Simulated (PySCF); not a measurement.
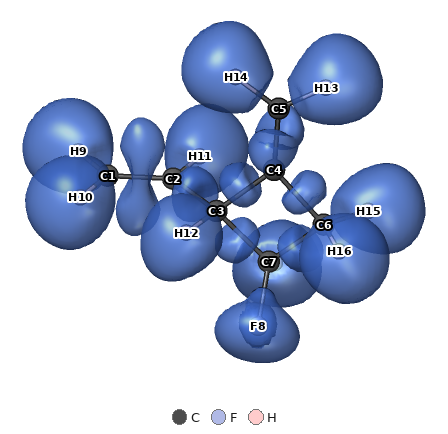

The picture shows: C$_{7}$H$_{9}$F. Isosurface of the ELF at 0.75 (blue), seen at an oblique angle. Only the valence region is drawn (cores and ρ < 0.01 e/Å³ removed).

Geometry: GFN2-xTB.

All numbers below come from PySCF, PBE0/pcSseg-1, SCF density, gas phase, non-relativistic.

```xyz
17

C     2.6400   -0.1549    0.4620
C     1.3370   -0.1681    0.6745
C     0.3117   -0.2945   -0.3983
C    -0.8017    0.7358   -0.4068
C    -0.8108    2.0471   -0.3089
C    -1.8732   -0.3204   -0.4643
C    -0.7835   -1.3708   -0.2080
F    -0.7435   -2.3973   -1.1174
H     3.3471   -0.0560    1.2677
H     3.0546   -0.2461   -0.5286
H     0.9404   -0.0717    1.6774
H     0.7885   -0.3969   -1.3758
H    -1.7315    2.6057   -0.2925
H     0.1040    2.6113   -0.2437
H    -2.6684   -0.2541    0.2759
H    -2.3163   -0.4271   -1.4542
H    -0.8015   -1.8300    0.7839
```

> What do the ELF domains correspond to?

The surface consists of seven regions between bonded C–C atoms (shared pairs), nine regions around hydrogen nuclei and one region on F in which the atom's valence shell and bonds are merged.

Values along some short contacts:
C–C (1.31 Å): the ELF peaks at about 0.90 between the atoms: a multiple bond. C–F (1.37 Å): the ELF peaks at about 0.85 between the atoms (a shared but strongly polarised pair).

Timing: the PBE0/pcSseg-1 NMR shielding run behind this (17 atoms in its input) took 48 s of wall time on one thread of AMD EPYC 7R43, with a peak memory of 0.98 GiB. The host was shared with other jobs, which can slow a run.
